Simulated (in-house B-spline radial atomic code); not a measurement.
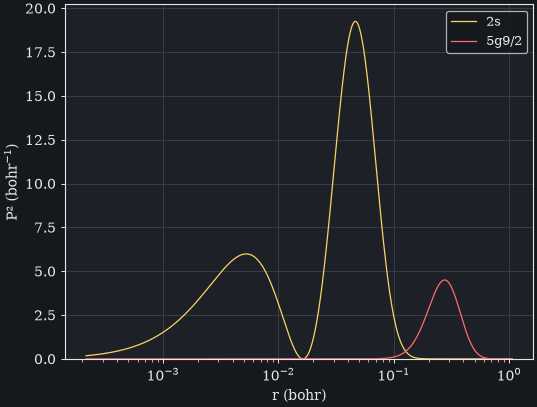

Np⁸⁹⁺ (Z = 93, 4 electrons) in the configuration [He] 2s1 5g1 (open shells shared over both j by 2j + 1). Computed with an in-house B-spline radial code: Dirac-Hartree-Fock, average of configuration, Fermi nucleus, basis-set limit.

```
Z = 93
electrons = 4.0
configuration = [He] 2s1 5g1
hamiltonian = dirac
method = hf
spin_polarised = False
nucleus = fermi
rms_radius = 5.743554869145866
mass_number = 237
atomic_mass = 237.04817164
speed_of_light = 137.035999084
```

The plot shows the radial probability densities P² (large components) of 2s and 5g9/2.

> Read the plot.

2s: outer maximum at 0.0466 bohr, ⟨r⟩ = 0.0534 bohr, 1 node, eigenvalue −33.71 keV; 5g9/2: outer maximum at 0.275 bohr, ⟨r⟩ = 0.303 bohr, 0 nodes, eigenvalue −4427 eV.

The calculation behind this took 0.17 s of wall time on one thread (processor not recorded).
